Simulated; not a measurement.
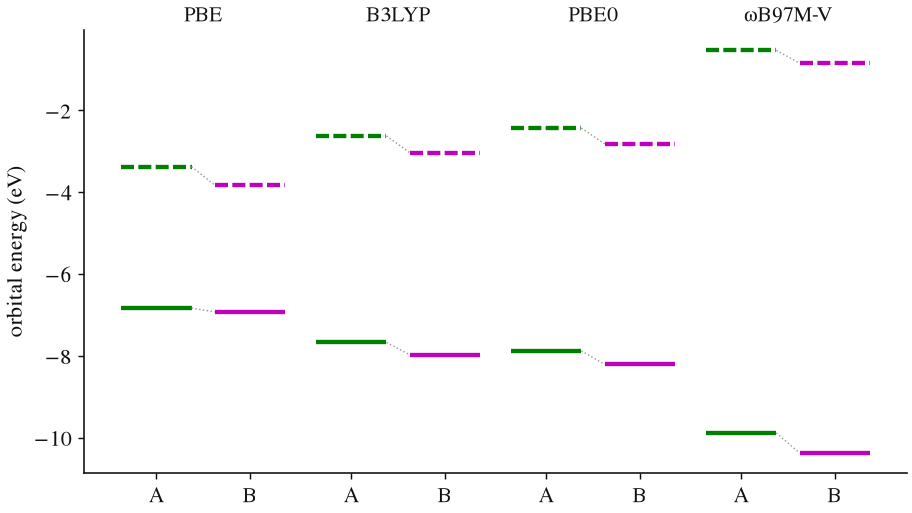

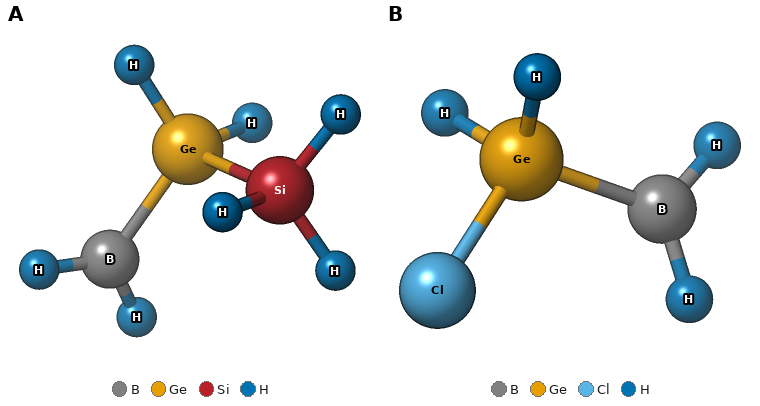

One change: A, BGeSiH₇ (SMILES [BH2][GeH2][SiH3]), becomes B, BGeH₄Cl (SMILES [BH2][GeH2][Cl]). SiH₃ on Ge is replaced by Cl. HOMO (solid) and LUMO (dashed) computed in def2-TZVPP at PBE0-D4/def2-TZVP geometries, both minima by their frequencies, gas phase.

### What does the change do to HOMO and LUMO?

PBE: the HOMO falls by 0.09 eV, the LUMO falls by 0.45 eV, and the separation goes from 3.46 to 3.10 eV. B3LYP: the HOMO falls by 0.30 eV, the LUMO falls by 0.41 eV, and the separation goes from 5.05 to 4.94 eV. PBE0: the HOMO falls by 0.33 eV, the LUMO falls by 0.39 eV, and the separation goes from 5.45 to 5.39 eV. ωB97M-V: the HOMO falls by 0.50 eV, the LUMO falls by 0.31 eV, and the separation goes from 9.35 to 9.53 eV.

### Do the functionals agree on the effect?

They agree on the direction for both levels; the HOMO shift lies between −0.50 and −0.09 eV and the LUMO shift between −0.45 and −0.31 eV, while the separations themselves differ by up to 6.4 eV between functionals.
